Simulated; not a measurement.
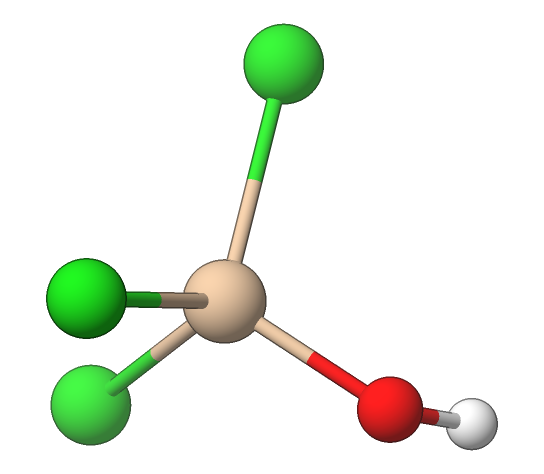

The picture shows a molecular structure as a ball-and-stick model. Colours: silicon light orange, chlorine green, oxygen red, hydrogen white.

The computed structure is the end point of a PBE0-D4/def2-TZVP optimisation.

Question: Which formula does it have?

Answer: Cl3HOSi, 6 atoms: 3 chlorine, 1 hydrogen, 1 oxygen and 1 silicon.

Question: How many atoms are distinct by symmetry?

Answer: 5: 1 Si, 2 Cl, 1 Cl, 1 O, 1 H.

More results for the same structure follow; atom numbers are the same in all pictures, views and colours differ.

### Shape

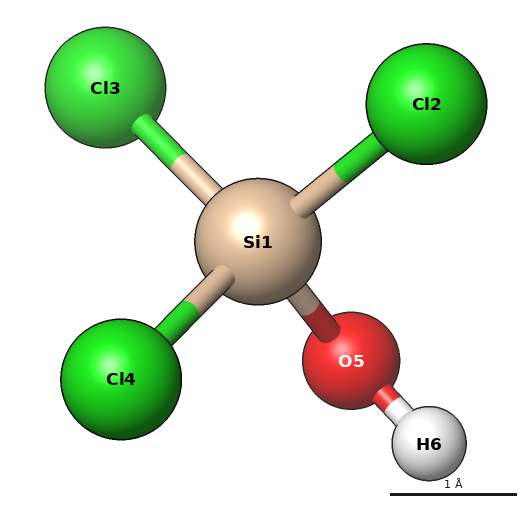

Atoms carry their numbers in the input.

Estimate the angles Cl2–Si1–Cl4, Cl2–Si1–Cl3, Cl3–Si1–O5, Cl2–Si1–O5, Si1–O5–H6.

| angle | degrees |
| --- | --- |
| Cl2–Si1–Cl4 | 107.8 |
| Cl2–Si1–Cl3 | 109.9 |
| Cl3–Si1–O5 | 106.6 |
| Cl2–Si1–O5 | 111.3 |
| Si1–O5–H6 | 118.5 |

### Dipole moment

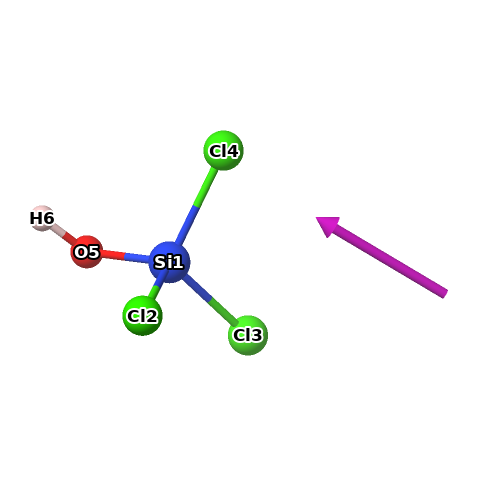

The arrow beside the molecule shows the direction of the dipole moment, from the negative to the positive end (its length means nothing). Method: RKS PBE0-D4/def2-TZVP.

Question: Estimate the dipole moment.

Answer: 1.66 D; it points from the side of Cl3 to the side of H6 (the outermost atoms at the two ends).

### Vibrations

Harmonic vibrations computed with RKS PBE0-D4/def2-TZVP at a stationary point of the same level.

Question: List the wavenumbers.

Answer: 12 modes: 123, 165, 202, 235, 273, 288, 463, 612, 618, 822, 970, 3910 cm⁻¹.

### Electronic properties

Properties computed with RHF-CCSD(T), frozen core/def2-TZVPP.

Question: Estimate the T1 diagnostic.

Answer: 0.009.

Wall times with 6 atoms in the input: CCSD(T)/def2-TZVPP, 2.3 s; PBE0-D4/def2-TZVP relaxation, 7 s; PBE0-D4/def2-TZVP vibrational analysis, 31 s. They ran on one NVIDIA H100 GPU, with 4 threads of AMD EPYC 7R13. Launch command: `dft run in.yaml --threads 4 --pin off --events-out ev --progress --plain --max-ram 46080MiB --backend cuda --devices 0, --max-vram 37GiB`. Each time covers all that its run computed. The hosts and some GPUs were shared with other jobs. The program was a development build.
